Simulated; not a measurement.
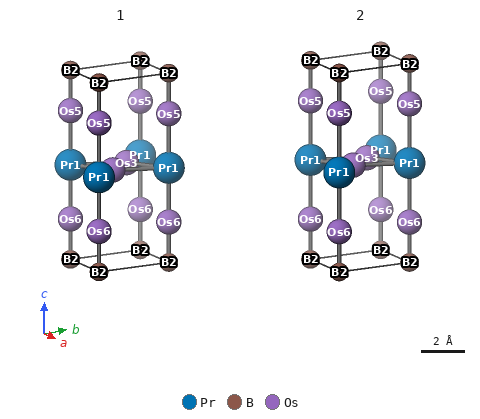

Two geometries of crystalline PrBOs$_{4}$ (a generated structure, set up in P6/mmm), drawn at one scale. One is the start of a relaxation, the other its converged end. Style: ball-and-stick. Shown: the cell of the calculation, slightly off an axis.

Method: DFT PBE, scalar-relativistic, plane waves, PAW; 4f electrons in the core of a trivalent norm-conserving potential. (plane-wave cutoff 660 eV; k-point mesh 12 × 12 × 4; occupations gaussian; smearing width 0.1 eV; collinear spin; cell and atoms relaxed; force threshold 0.01 eV/Å; at most 80 steps)

Which geometry has the lower energy?

Structure 2 is the relaxed one. The largest moves relative to the cell, 0.10 Å, are those of Os atoms. Pr and B stay in place. The volume changes by +6.6 %, with a = b 4.735 → 4.769 Å (+0.7 %), c 8.936 → 9.392 Å (+5.1 %). Some distances before and after: Os–Pr 2.558 → 2.792 Å, Os–Os 2.734 → 2.753 Å, Os–Pr 2.734 → 2.753 Å, B–Os 1.909 → 1.904 Å. The space group stays P6/mmm (No. 191). After 3 accepted moves (4 points after the start) the energy has fallen by 40.2 meV per atom. The largest force component goes from 1 to 0.0044 eV/Å. The pressure goes from 2.86 to 0.01 GPa. The SCF was repeated once at an unchanged geometry on a basis and grid sized afresh for the cell, which shifted the energy by less than 0.05 meV per atom at most. The run took 16 min on 1 thread of Intel(R) Xeon(R) Processor @ 2.70GHz, on a shared host, peak memory 1.5 GiB.
